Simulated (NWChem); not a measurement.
## Single-point calculation, with input and output: SiCl4 (charge +1)

SiCl4, charge +1, multiplicity 2, computed with HF/3-21G, UHF (NWChem 7.3.0).

The run did not end well. The geometry is that of the parent species in another charge or spin state. The geometry comes from this level: PBE0-D4/def2-TZVP.

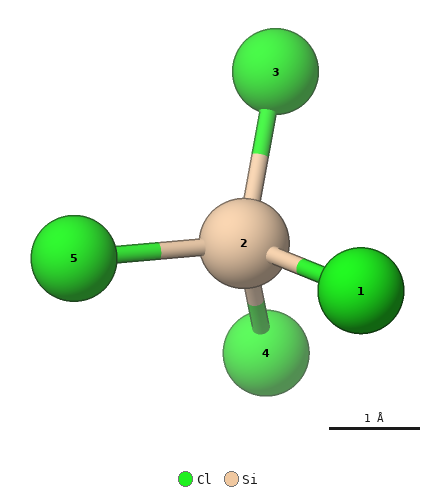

Fig. 1: The input geometry (ball-and-stick view, seen at a tilt; atoms are numbered from 1 in the order of the input). Bond lengths as drawn: Cl–Si 2.02 Å.

**Input file**
```
start run
memory total 2200 mb
charge 1
geometry units angstroms noautosym nocenter noautoz
   Cl    -0.962600    -0.087600     1.762300
   Si     0.010000    -0.014700    -0.008300
   Cl     1.655400    -1.185900     0.078100
   Cl    -1.212100    -0.676900    -1.476100
   Cl     0.559300     1.891400    -0.397500
end
basis spherical bse
   * library 3-21G
end
scf
   nopen 1
   uhf
   thresh 1e-08
   maxiter 80
   print low
end
task scf energy
```

Machine: 1 thread of Intel Xeon (Sapphire Rapids), 16 GiB of memory available, shared host.

Launch command:
```bash
nwchem run.nw > run.out
```

**The program's output**
```
Northwest Computational Chemistry Package (NWChem) 7.3.0
             --------------------------------------------------------

           Job information
           ---------------

    nwchem branch   = 7.3.0
    use scalapack   = T
    input           = run.nw
    prefix          = run.
    data base       = ./run.db
    status          = startup
    nproc           =        1

           Memory information
           ------------------

    heap     =     72089594 doubles =      550.0 Mbytes
    stack    =     72089599 doubles =      550.0 Mbytes
    global   =    144179200 doubles =     1100.0 Mbytes (distinct from heap & stack)
    total    =    288358393 doubles =     2200.0 Mbytes
    verify   = yes
    hardfail = no

           Directory information
           ---------------------

  0 permanent = .
  0 scratch   = .

                                NWChem Input Module
                                -------------------

 Scaling coordinates for geometry "geometry" by  1.889725989
 (inverse scale =  0.529177249)

                             Geometry "geometry" -> ""
                             -------------------------

 Output coordinates in angstroms (scale by  1.889725989 to convert to a.u.)

  No.       Tag          Charge          X              Y              Z
 ---- ---------------- ---------- -------------- -------------- --------------
    1 Cl                  17.0000    -0.96260000    -0.08760000     1.76230000
    2 Si                  14.0000     0.01000000    -0.01470000    -0.00830000
    3 Cl                  17.0000     1.65540000    -1.18590000     0.07810000
    4 Cl                  17.0000    -1.21210000    -0.67690000    -1.47610000
    5 Cl                  17.0000     0.55930000     1.89140000    -0.39750000

      Atomic Mass
      -----------

      Cl                34.968850
      Si                27.976930

 Effective nuclear repulsion energy (a.u.)     527.1780155443

            Nuclear Dipole moment (a.u.)
            ----------------------------
        X                 Y               Z
 ---------------- ---------------- ----------------
     1.5495753106    -2.2843007750    -1.2861475078

            XYZ format geometry
            -------------------
     5
 geometry
 Cl                   -0.96260000    -0.08760000     1.76230000
 Si                    0.01000000    -0.01470000    -0.00830000
 Cl                    1.65540000    -1.18590000     0.07810000
 Cl                   -1.21210000    -0.67690000    -1.47610000
 Cl                    0.55930000     1.89140000    -0.39750000

 ==============================================================================
                                internuclear distances
 ------------------------------------------------------------------------------
       center one      |      center two      | atomic units |  angstroms
 ------------------------------------------------------------------------------
    2 Si               |   1 Cl               |     3.82000  |     2.02146
    3 Cl               |   2 Si               |     3.82011  |     2.02151
    4 Cl               |   2 Si               |     3.82009  |     2.02150
    5 Cl               |   2 Si               |     3.82006  |     2.02149
 ------------------------------------------------------------------------------
                         number of included internuclear distances:          4
 ==============================================================================

 ==============================================================================
                                 internuclear angles
 ------------------------------------------------------------------------------
        center 1       |       center 2       |       center 3       |  degrees
 ------------------------------------------------------------------------------
    1 Cl               |   2 Si               |   3 Cl               |   109.47
    1 Cl               |   2 Si               |   4 Cl               |   109.47
    1 Cl               |   2 Si               |   5 Cl               |   109.47
    3 Cl               |   2 Si               |   4 Cl               |   109.47
    3 Cl               |   2 Si               |   5 Cl               |   109.47
    4 Cl               |   2 Si               |   5 Cl               |   109.47
 ------------------------------------------------------------------------------
                            number of included internuclear angles:          6
 ==============================================================================

 Summary of "ao basis" -> "" (spherical)
 ------------------------------------------------------------------------------
       Tag                 Description            Shells   Functions and Types
 ---------------- ------------------------------  ------  ---------------------
 *                           3-21G                    on all atoms

                      Basis "ao basis" -> "ao basis" (spherical)
                      -----
  [basis functions not shown]

 Summary of "ao basis" -> "ao basis" (spherical)
 ------------------------------------------------------------------------------
       Tag                 Description            Shells   Functions and Types
 ---------------- ------------------------------  ------  ---------------------
 Cl                          3-21G                   7       13   4s3p
 Si                          3-21G                   7       13   4s3p

                                 NWChem SCF Module
                                 -----------------

  ao basis        = "ao basis"
  functions       =    65
  atoms           =     5
  alpha electrons =    41
  beta  electrons =    40
  charge          =   1.00
  wavefunction    = UHF
  input vectors   = atomic
  output vectors  = ./run.movecs
  use symmetry    = F
  symmetry adapt  = F

 Forming initial guess at       0.0s

 Starting SCF solution at       0.2s

  ga_iter_lsolve: convergence stagnant ... aborting solve

      Calculation failed to converge
      ------------------------------

       Final UHF  results
       ------------------

         Total SCF energy =  -2116.266004600119
      One electron energy =  -3960.309058556731
      Two electron energy =   1316.865038412314
 Nuclear repulsion energy =    527.178015544298

                       Sz =      0.5000
                 Sz(Sz+1) =      0.7500
                      S^2 =      0.7542

        Time for solution =     42.9s

 ------------------------------------------------------------------------
 scf energy failed                                                                                  0
 ------------------------------------------------------------------------
 ------------------------------------------------------------------------
  current input line :
    21: task scf energy
 ------------------------------------------------------------------------
 ------------------------------------------------------------------------
 This type of error is most commonly associated with calculations not reaching convergence criteria
 ------------------------------------------------------------------------

0:scf energy failed:Received an Error in Communication
  Errorcode: -1
```

**Outcome**

- outcome: not converged
- basis functions: 65
- wall time: 44 s
- peak memory: 0.094 GiB

**What went wrong**

The run did not converge. Its last values are not results. Notes on the run: scf energy failed.
